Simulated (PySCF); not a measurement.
Geometry relaxation, with input and output: C3H5ClN2Si

System: C3H5ClN2Si, SMILES [SiH3]n1cncc1Cl.
Method: PBE0-D3(BJ)/def2-SVP geometry optimisation, gas phase (PySCF 2.14.0).

It belongs to a series of runs on one base structure; here: H on C replaced by Cl.

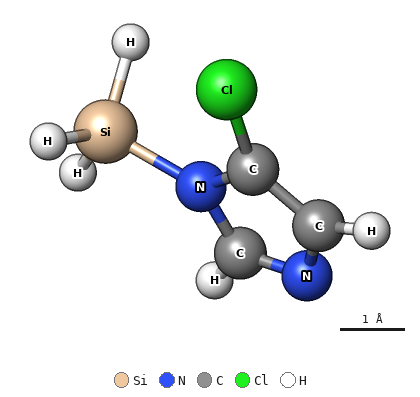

Fig. 1: The input geometry (ball-and-stick view, seen at a tilt). Bond lengths as drawn: C–C 1.37 Å, C–Cl 1.70 Å, C–H 1.06 to 1.08 Å, C–N 1.25 to 1.38 Å, H–Si 1.43 to 1.48 Å and N–Si 1.78 Å.

Input:
```
{"job": {"xc": "PBE0", "basis": "def2-SVP", "d3": "d3bj", "grid": 1, "shake": 0.01, "kind": "geom"}, "charge": 0, "multiplicity": 1}
Si     1.888600     0.053010     0.161380
N      0.121490    -0.154970     0.037500
C     -0.657680    -1.269930     0.191490
N     -1.872210    -1.044910     0.033360
C     -2.027390     0.273610    -0.260290
C     -0.784760     0.839820    -0.251650
Cl    -0.228710     2.422120    -0.528990
H      2.342340     0.557040    -1.149610
H      2.347440    -1.255180     0.497880
H      2.099630     1.038040     1.239100
H     -0.218900    -2.222810     0.447200
H     -2.970150     0.735900    -0.426400
```

The first line tells a small driver script what to run in PySCF; the rest is the geometry in Å.

Command:
```bash
OMP_NUM_THREADS=1 python <driver script> task.json out
```

Log:
```
step   0  E = -975.59573685  max force = 0.082563
step   1  E = -975.60327001  max force = 0.015979
step   2  E = -975.60364910  max force = 0.007317
step   3  E = -975.60362582  max force = 0.005619
step   4  E = -975.60375666  max force = 0.000906
step   5  E = -975.60375776  max force = 0.000985
step   6  E = -975.60376255  max force = 0.000186
optimisation converged
```

Trajectory as extended XYZ (Å, eV, eV/Å), 7 frames, from step=0 to step=6:
```
12
Properties=species:S:1:pos:R:3:forces:R:3 step=0 energy=-26547.31219
Si    1.8886    0.0530    0.1614   -0.9164   1.0258  -0.2278
N     0.1215   -0.1550    0.0375    0.3078   0.3457  -0.0776
C    -0.6577   -1.2699    0.1915    3.4043  -0.7285   0.5401
N    -1.8722   -1.0449    0.0334   -4.2455  -0.0524  -0.4413
C    -2.0274    0.2736   -0.2603    0.7584  -0.0174   0.1831
C    -0.7848    0.8398   -0.2516    0.1946   0.0652  -0.0623
Cl   -0.2287    2.4221   -0.5290   -0.0315   0.3886  -0.0795
H     2.3423    0.5570   -1.1496    0.2996  -0.0036  -0.1217
H     2.3474   -1.2552    0.4979    0.5692  -1.1251   0.2490
H     2.0996    1.0380    1.2391    0.2859   0.1178   0.1532
H    -0.2189   -2.2228    0.4472    0.2317  -0.4268   0.0797
H    -2.9701    0.7359   -0.4264   -0.8580   0.4105  -0.1949
12
Properties=species:S:1:pos:R:3:forces:R:3 step=1 energy=-26547.51718
Si    1.0872    2.7375   -0.0771    0.1540  -0.1867   0.0040
N    -0.6842    2.5671   -0.2373    0.1954   0.1228   0.0116
C    -1.4416    1.4352   -0.0699   -0.8217   0.1642  -0.1108
N    -2.7302    1.6655   -0.2387    0.7280  -0.3853   0.1529
C    -2.8388    2.9907   -0.5261   -0.1573   0.2371  -0.0480
C    -1.5918    3.5625   -0.5308   -0.0121   0.2786  -0.0520
Cl   -1.0863    5.1847   -0.8218   -0.0403  -0.3837   0.0731
H     1.6816    3.1685   -1.3683   -0.0381   0.0306  -0.0337
H     1.5696    1.3677    0.2802   -0.1019   0.1189  -0.0242
H     1.4158    3.7058    0.9987   -0.0407   0.0388   0.0325
H    -0.9957    0.4713    0.1755    0.0093   0.0043  -0.0028
H    -3.7990    3.4780   -0.7085    0.1252  -0.0395  -0.0025
12
Properties=species:S:1:pos:R:3:forces:R:3 step=2 energy=-26547.52750
Si    1.0922    2.7411   -0.0794    0.0510  -0.0542  -0.0010
N    -0.6781    2.5630   -0.2320   -0.1101   0.0503   0.0089
C    -1.4485    1.4382   -0.0671   -0.2996  -0.1832   0.0073
N    -2.7294    1.6618   -0.2349    0.3763  -0.1117   0.0449
C    -2.8390    2.9907   -0.5261    0.0745   0.1026   0.0045
C    -1.5881    3.5547   -0.5244   -0.0769   0.2261  -0.0821
Cl   -1.0665    5.1602   -0.8145   -0.0078  -0.0398   0.0066
H     1.6680    3.1814   -1.3775   -0.0142   0.0107   0.0041
H     1.5663    1.3758    0.2749   -0.0159   0.0126   0.0010
H     1.4063    3.7144    0.9993   -0.0092   0.0017  -0.0045
H    -1.0046    0.4731    0.1770    0.0172  -0.0145   0.0087
H    -3.7920    3.4802   -0.7196    0.0146  -0.0006   0.0016
12
Properties=species:S:1:pos:R:3:forces:R:3 step=3 energy=-26547.52686
Si    1.0883    2.7359   -0.0795   -0.0657   0.0930  -0.0202
N    -0.6834    2.5753   -0.2321    0.2739  -0.0449   0.0521
C    -1.4394    1.4376   -0.0633    0.0476   0.1611  -0.0404
N    -2.7116    1.6574   -0.2322   -0.2190   0.1021  -0.0322
C    -2.8320    2.9905   -0.5239   -0.0640  -0.0610  -0.0122
C    -1.5905    3.5705   -0.5280   -0.0228  -0.2890   0.0470
Cl   -1.0695    5.1677   -0.8217    0.0086   0.0879  -0.0149
H     1.6585    3.1793   -1.3794    0.0244  -0.0003   0.0200
H     1.5381    1.3669    0.2722    0.0475  -0.0579   0.0161
H     1.4006    3.7069    1.0032    0.0306  -0.0125  -0.0186
H    -0.9858    0.4764    0.1812    0.0167   0.0114   0.0044
H    -3.7867    3.4702   -0.7208   -0.0779   0.0100  -0.0013
12
Properties=species:S:1:pos:R:3:forces:R:3 step=4 energy=-26547.53043
Si    1.0916    2.7383   -0.0791   -0.0264   0.0123  -0.0092
N    -0.6804    2.5700   -0.2309    0.0309   0.0148   0.0121
C    -1.4443    1.4381   -0.0643   -0.0466   0.0081  -0.0110
N    -2.7193    1.6596   -0.2336   -0.0091  -0.0075   0.0087
C    -2.8376    2.9908   -0.5252    0.0396  -0.0144  -0.0088
C    -1.5912    3.5624   -0.5274   -0.0094  -0.0291   0.0000
Cl   -1.0712    5.1637   -0.8212    0.0034   0.0268  -0.0032
H     1.6645    3.1823   -1.3771    0.0053   0.0020   0.0040
H     1.5540    1.3703    0.2734    0.0086  -0.0112   0.0033
H     1.4073    3.7096    1.0011    0.0080  -0.0016  -0.0033
H    -0.9940    0.4756    0.1811    0.0048   0.0033   0.0034
H    -3.7928    3.4738   -0.7210   -0.0092  -0.0035   0.0041
12
Properties=species:S:1:pos:R:3:forces:R:3 step=5 energy=-26547.53046
Si    1.0915    2.7389   -0.0795   -0.0075  -0.0084  -0.0039
N    -0.6804    2.5706   -0.2303    0.0013   0.0055   0.0121
C    -1.4456    1.4390   -0.0632    0.0058  -0.0385   0.0129
N    -2.7210    1.6581   -0.2324    0.0507   0.0201  -0.0104
C    -2.8366    2.9884   -0.5271   -0.0404   0.0456  -0.0047
C    -1.5915    3.5624   -0.5282   -0.0113  -0.0223  -0.0094
Cl   -1.0741    5.1658   -0.8210   -0.0038  -0.0080   0.0002
H     1.6653    3.1834   -1.3768   -0.0004   0.0021  -0.0003
H     1.5555    1.3705    0.2724    0.0002   0.0014  -0.0003
H     1.4105    3.7094    1.0002    0.0008   0.0010   0.0002
H    -0.9944    0.4775    0.1842    0.0055  -0.0002   0.0033
H    -3.7925    3.4705   -0.7225   -0.0007   0.0017   0.0004
12
Properties=species:S:1:pos:R:3:forces:R:3 step=6 energy=-26547.53059
Si    1.0913    2.7394   -0.0796   -0.0010  -0.0045  -0.0034
N    -0.6804    2.5707   -0.2296    0.0001   0.0083   0.0096
C    -1.4447    1.4386   -0.0620   -0.0061  -0.0063   0.0005
N    -2.7196    1.6582   -0.2326    0.0064  -0.0048  -0.0007
C    -2.8375    2.9885   -0.5279   -0.0023   0.0044   0.0027
C    -1.5922    3.5615   -0.5289    0.0030   0.0013  -0.0075
Cl   -1.0751    5.1650   -0.8220   -0.0004  -0.0019  -0.0010
H     1.6646    3.1845   -1.3769   -0.0008   0.0010  -0.0009
H     1.5560    1.3709    0.2718   -0.0014   0.0026  -0.0007
H     1.4113    3.7096    1.0001    0.0000   0.0008   0.0009
H    -0.9930    0.4776    0.1867    0.0005   0.0006   0.0013
H    -3.7938    3.4700   -0.7232    0.0020  -0.0015  -0.0007
```

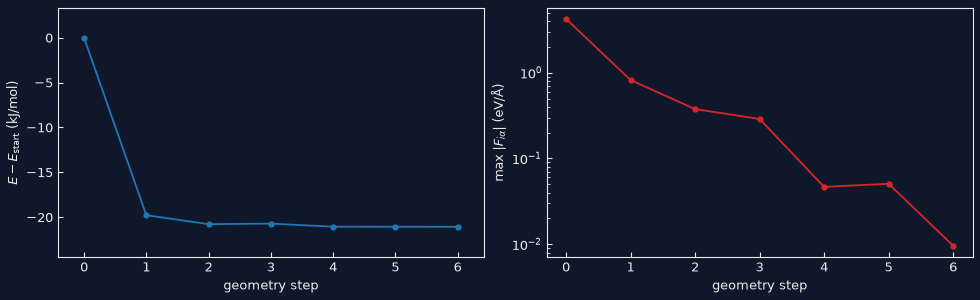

Fig. 2: Progress of the relaxation, step by step (steps are counted from 0).

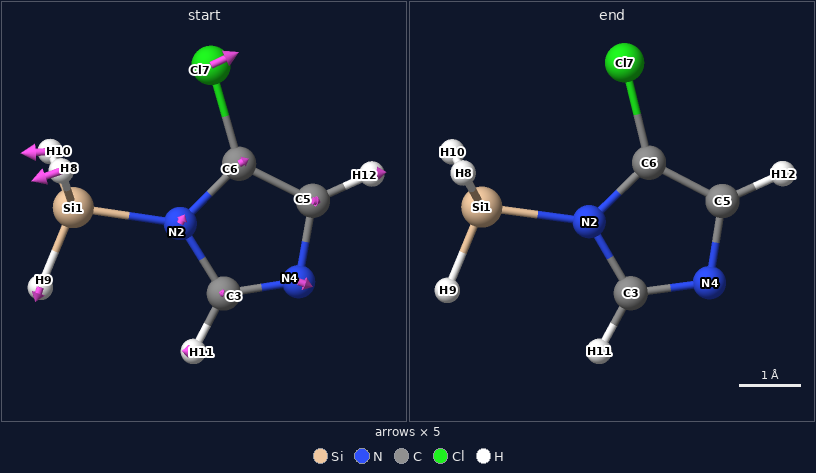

Fig. 3: Before (left) and after (right) the relaxation, at one scale (ball-and-stick view, seen at a tilt). The pink arrows give the displacements, magnified 5 times. Over 6 geometry steps the energy falls by 21.1 kJ/mol. Largest force component: 4.2 eV/Å at the start, 0.0096 eV/Å at the end. The largest moves after the best rigid fit, 0.10 Å, are those of Cl7 and H8. Largest moves by element: H 0.10 Å, Cl 0.10 Å, N 0.05 Å, C 0.04 Å, Si 0.01 Å. Among the contacts that change: Si1–H9 1.427 → 1.487 Å, C3–N4 1.245 → 1.305 Å, C5–H12 1.063 → 1.088 Å, Si1–H10 1.475 → 1.486 Å. Among the angles that change: H8–Si1–H9 115.1° → 111.2°, N2–Si1–H8 106.4° → 109.7°, Si1–N2–C3 130.6° → 128.2°. (Atoms are counted from 1 in the order of the input.)

Key numbers:

| quantity | value |
| --- | --- |
| outcome | converged |
| total energy | −975.603763 hartree |
| dipole moment | 2.97 D |
| point group | Cs |
| hardware | 1 CPU thread, shared host |
| wall time | 55 s |
| peak memory | 0.52 GiB |

Hardware: one thread of Arm Neoverse V1. The machine was shared with other jobs.
